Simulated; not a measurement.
# GeH2 (model cell, started as CdI2 type), mode at Γ of 523.5i cm⁻¹, pattern of space group no. 8: energy from the parent against largest atomic shift, fitted and tested on a withheld row

System: GeH2 (model cell, started as CdI2 type), mode at Γ of 523.5i cm⁻¹, pattern of space group no. 8, 1 Ge and 2 H in the cell. Cell as run: a = 3.264, b = 3.264, c = 2.887 Å, angles 90.0, 90.0, 120.0°, 3 atoms. From the study “What GeH2 (model cell, started as CdI2 type) distorts into”.

Method: DFT PBEsol, scalar-relativistic, plane waves, PAW. Settings shared by all rows: cutoff 420 eV, Methfessel-Paxton occupations, smearing width 0.15 eV. Each path keeps the symmetry of its pattern, so a lower phase may lie along a pattern not tried. The starting cell was built on a prototype and not taken from a measurement, so the phase need not exist.

Computed values, one withheld:

```
largest atomic shift (Å)  energy from the parent (meV/atom)
                       0                               0.00
                    0.04                              -0.55
                    0.08                              -2.10
                    0.14                              -5.80
                    0.22                             -11.28
                    0.32                                  ?
                    0.45                               9.22
```

Q: Choose a law, fit it, and give the withheld energy from the parent (largest atomic shift = 0.32 Å).

**Law.** Measured from the parent, where it is zero, the energy is expanded in even powers of the amplitude, as for a mode whose two signs are alike. In symbols, E = c2 u² + c4 u⁴ + c6 u⁶, with energy from the parent in meV/atom.

**Fit.** Least squares on 5 rows gives c2 = -341.324, c4 = 2340.06 and c6 = -2121.84.

```
largest atomic shift (Å)  computed      fit  computed − fit
                    0.04     -0.55   -0.540          -0.010
                    0.08     -2.10   -2.089          -0.011
                    0.14     -5.80   -5.807           0.007
                    0.22    -11.28  -11.279          -0.001
                    0.45      9.22    9.220           0.000
```

The quadratic term is negative, so the parent is unstable along this mode; the fit's minimum lies at u = 0.287 Å, 13.4 meV/atom down.

**Prediction.** At largest atomic shift = 0.32 Å the law predicts -12.693 meV/atom. The computed value is -13.24 meV/atom, 0.547 below the prediction (4.3 % of it). The row lies between fitted rows, so this is an interpolation. The miss is 75 times the rms residual of the fit, 0.007.

So the prediction fails: the law follows the fitted rows but not this one.

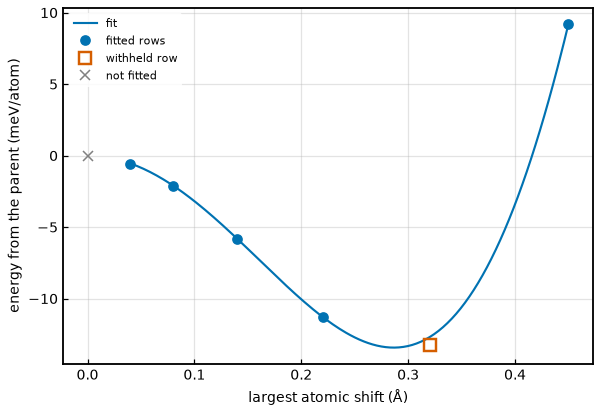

The rows, the fitted law and the withheld row.

Wall times in the study that this comes from, which may hold more runs than are used here (PBEsol, GeH2, cutoff 420 eV), all on 4 threads of Arm Neoverse V2, shared host:

| run | atoms | k-mesh | q-mesh | runs | wall time |
| --- | --- | --- | --- | --- | --- |
| SCF | 3 | 6×6×4 | – | 1 | 0.38 s |
| cell relaxation | 3 | 9×9×4 | – | 1 | 7.3 s |
| cell relaxation | 3 | 12×12×14 | – | 1 | 8.2 s |
| cell relaxation | 3 | 12×12×16 | – | 1 | 8.4 s |
| DFPT phonons | 3 | 12×12×16 | – | 1 | 16 s |
| DFPT phonons | 3 | 12×12×16 | 3×3×4 | 1 | 4.2 min |
| SCF | 9 | 10×6×6 | – | 8 | 1.3 to 2.4 s each |
| cell relaxation | 9 | 10×6×6 | – | 1 | 47 s |
| SCF | 3 | 12×12×16 | – | 8 | 0.89 to 3.4 s each |

[Logs are printed without paths, hosts, clocks, repeated set-up lines and the standing remarks that a program may print on its own settings, such as how far it seeks lower states.]

[Hosts, paths, dates, database ids (printed as entryN), source tags and the programs' standing remarks are cut or masked in the printed files.]
